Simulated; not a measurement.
## Geometry relaxation, with input and output: CH$_{7}$ClSi$_{2}$

The run: geometry relaxation of CH$_{7}$ClSi$_{2}$, SMILES C[SiH]([SiH3])Cl. Method and program: RKS PBE-D4/def2-SVP.

Figures and captions count atoms from 1; the log counts them from 0 in places.

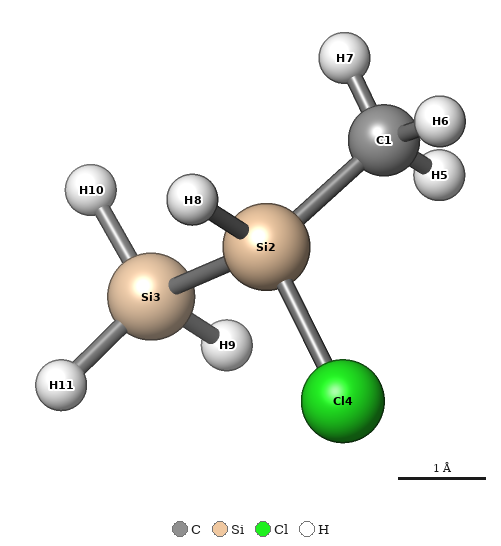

Fig. 1: The structure as given in the input (ball-and-stick view, seen at a tilt; atoms are numbered from 1 in the order of the input).

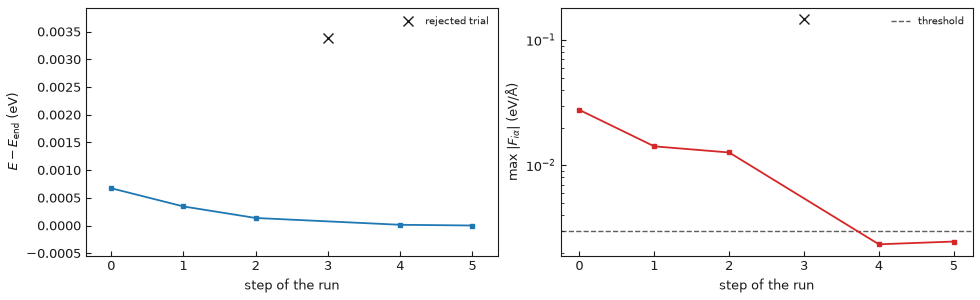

Fig. 2: Progress of the relaxation, step by step (the first geometry is step 0 here and step 1 in the log).

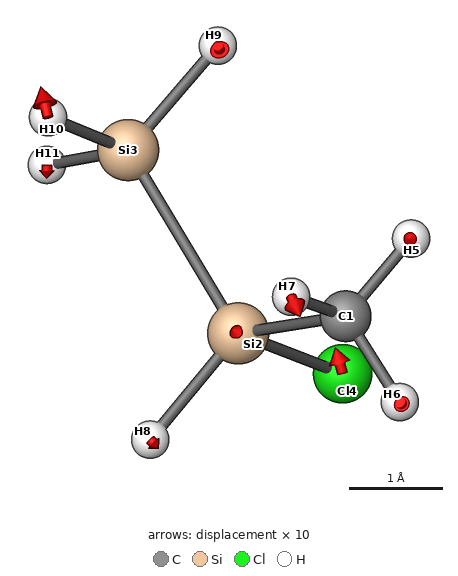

Fig. 3: The starting structure with the displacements as red arrows, magnified 10 times (ball-and-stick view, seen at a tilt). The two geometries are laid on each other by the best rigid fit. After 5 geometry steps the energy has fallen by 0.001 eV. The largest force component goes from 0.028 to 0.0025 eV/Å. The line search rejected the trial step at point 3 (counted from 0) and went back. The largest move after the best rigid fit is that of H10, 0.037 Å. By element the largest moves are H 0.037 Å, Cl 0.030 Å, Si 0.013 Å, C 0.007 Å. (Atoms are counted from 1 in the order of the input.)

The input and output of the run follow.

The input
```yaml
crystal:
  periodic: [false, false, false]
  atoms:
    - { symbol: C, position_ang: [-0.857252, 1.511258, -0.18096] }
    - { symbol: Si, position_ang: [-0.28592, -0.190428, -0.751875] }
    - { symbol: Si, position_ang: [1.185528, -1.192628, 0.784445] }
    - { symbol: Cl, position_ang: [-1.9522, -1.460174, -0.919025] }
    - { symbol: H, position_ang: [-1.335996, 1.448393, 0.816974] }
    - { symbol: H, position_ang: [-1.586419, 1.944018, -0.894631] }
    - { symbol: H, position_ang: [0.014264, 2.194767, -0.108792] }
    - { symbol: H, position_ang: [0.352819, -0.101195, -2.112491] }
    - { symbol: H, position_ang: [0.519242, -1.290782, 2.130862] }
    - { symbol: H, position_ang: [2.428583, -0.350312, 0.926645] }
    - { symbol: H, position_ang: [1.58275, -2.569916, 0.329448] }
basis:
  gaussian: { orbitals: def2-SVP }
hamiltonian:
  xc: pbe
  dispersion: d4
output:
  forces: true
relax:
  f_tol: 0.003
  max_steps: 120
```

Command:
```bash
dft run input.yaml --threads 1 --pin off --max-ram 2560MiB --backend cpu --events-out ev --progress --plain --runs-dir out
```

Output
```
The last accepted step is kept in [file] (removed where the run ends without a failure and the disk answers)
Engine: dft, aarch64-unknown-linux-gnu
Functional definition: PBE
  parameter kappa = 0.804
  parameter beta = 0.06672455060314922
  exchange = pbe_x(kappa = kappa, mu = beta*pi^2/3)
  correlation = pbe_c(beta = beta)
1151 factors; their error is unknown
mean field evaluation 1: about -29398.9687 eV, gradient 5.1e1 eV
mean field evaluation 2: about -29389.7525 eV, gradient 7.2e1 eV
mean field evaluation 4: about -29405.6321 eV, gradient 3.4e0 eV
mean field evaluation 8: about -29405.6682 eV, gradient 3.8e-2 eV
mean field evaluation 16: about -29405.5822 eV, gradient 5.7e-5 eV
mean field -29405.58217804 eV, -1080.6352132233 hartree, gradient 5.7e-5 eV, S^2 0.000000; 0 other end points of the search recorded, 0 dependent functions left out
the calculation of the forces begins
reference -29405.58221577 eV, -1080.6352146100 hartree; 29, 29 occupied and 74, 74 virtual orbitals, 1151 factors
relax step   1: F+E_penalty+E_count = -29405.84475976 eV  Δ(F+E_penalty+E_count) = +0.000e0 eV  max|allowed force component| = 2.767e-2 eV/Å  Δτ_max = 0.0000 Å  (26 SCF iters, accepted)
these checks for a lower state are left out or cut short: starts, cluster_reference, orbital_swaps, neighbouring_geometries, increment
1151 factors; their error is unknown
mean field -29405.58250714 eV, -1080.6352253175 hartree, gradient 1.9e-5 eV, S^2 0.000000; 0 other end points of the search recorded, 0 dependent functions left out
the calculation of the forces begins
reference -29405.58254485 eV, -1080.6352267034 hartree; 29, 29 occupied and 74, 74 virtual orbitals, 1151 factors
relax step   2: F+E_penalty+E_count = -29405.84508915 eV  Δ(F+E_penalty+E_count) = -3.294e-4 eV  max|allowed force component| = 1.416e-2 eV/Å  Δτ_max = 0.0106 Å  (28 SCF iters, accepted)
these checks for a lower state are left out or cut short: starts, cluster_reference, orbital_swaps, neighbouring_geometries, increment
1151 factors; their error is unknown
mean field -29405.58267350 eV, -1080.6352314315 hartree, gradient 1.9e-5 eV, S^2 0.000000; 0 other end points of the search recorded, 0 dependent functions left out
the calculation of the forces begins
reference -29405.58271119 eV, -1080.6352328164 hartree; 29, 29 occupied and 74, 74 virtual orbitals, 1151 factors
relax step   3: F+E_penalty+E_count = -29405.84529664 eV  Δ(F+E_penalty+E_count) = -2.075e-4 eV  max|allowed force component| = 1.265e-2 eV/Å  Δτ_max = 0.0109 Å  (28 SCF iters, accepted)
these checks for a lower state are left out or cut short: starts, cluster_reference, orbital_swaps, neighbouring_geometries, increment
1151 factors; their error is unknown
mean field evaluation 32: about -29405.6632 eV, gradient 1.1e0 eV
mean field -29405.57935773 eV, -1080.6351095790 hartree, gradient 1.9e-5 eV, S^2 0.000000; 0 other end points of the search recorded, 0 dependent functions left out
the calculation of the forces begins
reference -29405.57939539 eV, -1080.6351109632 hartree; 29, 29 occupied and 74, 74 virtual orbitals, 1151 factors
relax step   4: F+E_penalty+E_count = -29405.84204033 eV  Δ(F+E_penalty+E_count) = +3.256e-3 eV  max|allowed force component| = 1.479e-1 eV/Å  Δτ_max = 0.0258 Å  (28 SCF iters, rejected (line search))
these checks for a lower state are left out or cut short: starts, cluster_reference, orbital_swaps, neighbouring_geometries, increment
1151 factors; their error is unknown
mean field -29405.58271459 eV, -1080.6352329414 hartree, gradient 1.9e-5 eV, S^2 0.000000; 0 other end points of the search recorded, 0 dependent functions left out
the calculation of the forces begins
reference -29405.58275224 eV, -1080.6352343251 hartree; 29, 29 occupied and 74, 74 virtual orbitals, 1151 factors
relax step   5: F+E_penalty+E_count = -29405.84541968 eV  Δ(F+E_penalty+E_count) = -1.230e-4 eV  max|allowed force component| = 2.337e-3 eV/Å  Δτ_max = 0.0117 Å  (28 SCF iters, accepted)
these checks for a lower state are left out or cut short: starts, cluster_reference, orbital_swaps, neighbouring_geometries, increment
1151 factors; their error is unknown
mean field -29405.58268908 eV, -1080.6352320038 hartree, gradient 1.9e-5 eV, S^2 0.000000; 0 other end points of the search recorded, 0 dependent functions left out
the calculation of the forces begins
reference -29405.58272672 eV, -1080.6352333870 hartree; 29, 29 occupied and 74, 74 virtual orbitals, 1151 factors
relax step   6: F+E_penalty+E_count = -29405.84543347 eV  Δ(F+E_penalty+E_count) = -1.379e-5 eV  max|allowed force component| = 2.459e-3 eV/Å  Δτ_max = 0.0053 Å  (21 SCF iters, accepted)
1151 factors; their error is unknown
mean field evaluation 64: about -29405.5827 eV, gradient 1.9e-2 eV
mean field -29405.58268908 eV, -1080.6352320038 hartree, gradient 1.8e-5 eV, S^2 0.000000; 1 other end points of the search recorded, 0 dependent functions left out
the calculation of the forces begins
reference -29405.58272672 eV, -1080.6352333870 hartree; 29, 29 occupied and 74, 74 virtual orbitals, 1151 factors
Total energy: -29405.84547110 eV, -1080.6448890651 hartree
Atom 0 at    -0.857518     1.517258    -0.184571 Å, force     0.000201     0.000479     0.000953 eV/Å
Atom 1 at    -0.276033    -0.182941    -0.748909 Å, force    -0.002029     0.000757     0.002459 eV/Å
Atom 2 at     1.191727    -1.193893     0.785020 Å, force    -0.000161     0.000158    -0.000630 eV/Å
Atom 3 at    -1.936414    -1.463320    -0.893677 Å, force    -0.000414    -0.000590    -0.001021 eV/Å
Atom 4 at    -1.330504     1.458523     0.815823 Å, force     0.000412    -0.000055    -0.000505 eV/Å
Atom 5 at    -1.597305     1.931730    -0.898767 Å, force     0.000227    -0.000134    -0.000440 eV/Å
Atom 6 at     0.003733     2.214801    -0.126760 Å, force     0.000106     0.000493    -0.000376 eV/Å
Atom 7 at     0.342104    -0.095162    -2.119131 Å, force     0.000479    -0.000836    -0.000401 eV/Å
Atom 8 at     0.505594    -1.307089     2.120599 Å, force    -0.000022    -0.000217    -0.000241 eV/Å
Atom 9 at     2.441384    -0.367612     0.956243 Å, force     0.000272    -0.000321     0.000200 eV/Å
Atom 10 at     1.578631    -2.569294     0.314729 Å, force     0.000929     0.000265     0.000002 eV/Å
Dipole moment:     0.147576     0.333417     0.058465 e Å
```

Trajectory as extended XYZ (Å, eV, eV/Å), 6 frames, from step=1 to step=6
```
11
Properties=species:S:1:pos:R:3:forces:R:3 step=1 energy=-29405.84476
C    -0.8573    1.5113   -0.1810    0.0118  -0.0095   0.0277
Si   -0.2859   -0.1904   -0.7519    0.0034  -0.0068   0.0085
Si    1.1855   -1.1926    0.7844    0.0057   0.0156  -0.0011
Cl   -1.9522   -1.4602   -0.9190    0.0119   0.0058   0.0004
H    -1.3360    1.4484    0.8170    0.0003   0.0015  -0.0156
H    -1.5864    1.9440   -0.8946   -0.0031  -0.0022  -0.0092
H     0.0143    2.1948   -0.1088   -0.0062   0.0084  -0.0051
H     0.3528   -0.1012   -2.1125   -0.0165   0.0021  -0.0111
H     0.5192   -1.2908    2.1309   -0.0061  -0.0045   0.0015
H     2.4286   -0.3503    0.9266    0.0035  -0.0071   0.0072
H     1.5828   -2.5699    0.3294   -0.0048  -0.0033  -0.0033
11
Properties=species:S:1:pos:R:3:forces:R:3 step=2 energy=-29405.84509
C    -0.8567    1.5121   -0.1812    0.0083  -0.0018   0.0142
Si   -0.2821   -0.1889   -0.7508   -0.0056   0.0089  -0.0099
Si    1.1876   -1.1924    0.7862    0.0112   0.0025  -0.0065
Cl   -1.9472   -1.4593   -0.9173   -0.0016  -0.0065   0.0099
H    -1.3352    1.4500    0.8165   -0.0005   0.0019  -0.0051
H    -1.5883    1.9391   -0.8961   -0.0020  -0.0025  -0.0056
H     0.0111    2.2007   -0.1124   -0.0048   0.0028  -0.0020
H     0.3445   -0.0984   -2.1172    0.0043   0.0010   0.0034
H     0.5177   -1.2939    2.1308   -0.0067   0.0003  -0.0026
H     2.4338   -0.3559    0.9341   -0.0002  -0.0050   0.0056
H     1.5802   -2.5701    0.3279   -0.0024  -0.0016  -0.0014
11
Properties=species:S:1:pos:R:3:forces:R:3 step=3 energy=-29405.84530
C    -0.8572    1.5139   -0.1818    0.0028   0.0031   0.0001
Si   -0.2795   -0.1866   -0.7494    0.0051   0.0126  -0.0121
Si    1.1902   -1.1934    0.7854    0.0055  -0.0004  -0.0014
Cl   -1.9425   -1.4604   -0.9091   -0.0063  -0.0084   0.0075
H    -1.3362    1.4533    0.8155   -0.0010   0.0007   0.0024
H    -1.5908    1.9351   -0.8985   -0.0007  -0.0014  -0.0008
H     0.0070    2.2074   -0.1160   -0.0030  -0.0031  -0.0006
H     0.3430   -0.0955   -2.1177    0.0036  -0.0008   0.0050
H     0.5139   -1.2965    2.1269   -0.0018   0.0000  -0.0018
H     2.4393   -0.3626    0.9407   -0.0024  -0.0034   0.0032
H     1.5782   -2.5717    0.3247   -0.0019   0.0010  -0.0015
11
Properties=species:S:1:pos:R:3:forces:R:3 step=4 energy=-29405.84204 accepted=F
C    -0.8626    1.5207   -0.1767    0.0751  -0.0578  -0.1201
Si   -0.2713   -0.1762   -0.7600   -0.0901  -0.0853   0.1479
Si    1.1901   -1.1941    0.7796   -0.0233   0.0197  -0.0060
Cl   -1.9333   -1.4640   -0.8916    0.0425   0.0406  -0.0159
H    -1.3398    1.4628    0.8221    0.0197  -0.0493  -0.0249
H    -1.5969    1.9364   -0.8956   -0.0088   0.0206   0.0092
H     0.0016    2.2140   -0.1162   -0.0063   0.0294   0.0066
H     0.3529   -0.1160   -2.1297   -0.0312   0.0729   0.0143
H     0.5084   -1.2981    2.1175   -0.0206  -0.0070   0.0009
H     2.4382   -0.3708    0.9534    0.0478   0.0224  -0.0019
H     1.5781   -2.5716    0.3179   -0.0047  -0.0061  -0.0100
11
Properties=species:S:1:pos:R:3:forces:R:3 step=5 energy=-29405.84542
C    -0.8574    1.5163   -0.1836   -0.0004  -0.0022   0.0023
Si   -0.2776   -0.1841   -0.7494    0.0020   0.0015  -0.0003
Si    1.1911   -1.1935    0.7847    0.0012   0.0003  -0.0005
Cl   -1.9381   -1.4634   -0.8987   -0.0010   0.0001   0.0018
H    -1.3322    1.4567    0.8160    0.0004  -0.0001  -0.0010
H    -1.5951    1.9335   -0.8982   -0.0008   0.0004  -0.0017
H     0.0052    2.2120   -0.1228   -0.0002   0.0000  -0.0011
H     0.3424   -0.0958   -2.1188    0.0003   0.0006  -0.0003
H     0.5077   -1.3029    2.1219   -0.0010  -0.0009   0.0012
H     2.4406   -0.3660    0.9512    0.0003   0.0003   0.0010
H     1.5788   -2.5699    0.3183   -0.0009  -0.0002  -0.0013
11
Properties=species:S:1:pos:R:3:forces:R:3 step=6 energy=-29405.84543
C    -0.8575    1.5173   -0.1846    0.0002   0.0005   0.0010
Si   -0.2760   -0.1829   -0.7489   -0.0020   0.0008   0.0025
Si    1.1917   -1.1939    0.7850   -0.0002   0.0002  -0.0006
Cl   -1.9364   -1.4633   -0.8937   -0.0004  -0.0006  -0.0010
H    -1.3305    1.4585    0.8158    0.0004  -0.0001  -0.0005
H    -1.5973    1.9317   -0.8988    0.0002  -0.0001  -0.0004
H     0.0037    2.2148   -0.1268    0.0001   0.0005  -0.0004
H     0.3421   -0.0952   -2.1191    0.0005  -0.0008  -0.0004
H     0.5056   -1.3071    2.1206    0.0000  -0.0002  -0.0002
H     2.4414   -0.3676    0.9562    0.0003  -0.0003   0.0002
H     1.5786   -2.5693    0.3147    0.0009   0.0003   0.0000
```

Results in brief

```json
{"quantity": "outcome", "value": "converged"}
{"quantity": "total energy", "value": "−29405.8455 eV"}
{"quantity": "mean-field energy", "value": "−29405.5827 eV"}
{"quantity": "largest force (length of the vector) at the end", "value": "0.003 eV/Å"}
{"quantity": "hardware", "value": "1 thread of Arm Neoverse V2, 112 GiB of memory available, shared host"}
{"quantity": "wall time", "value": "25 s"}
{"quantity": "peak memory", "value": "0.14 GiB"}
```
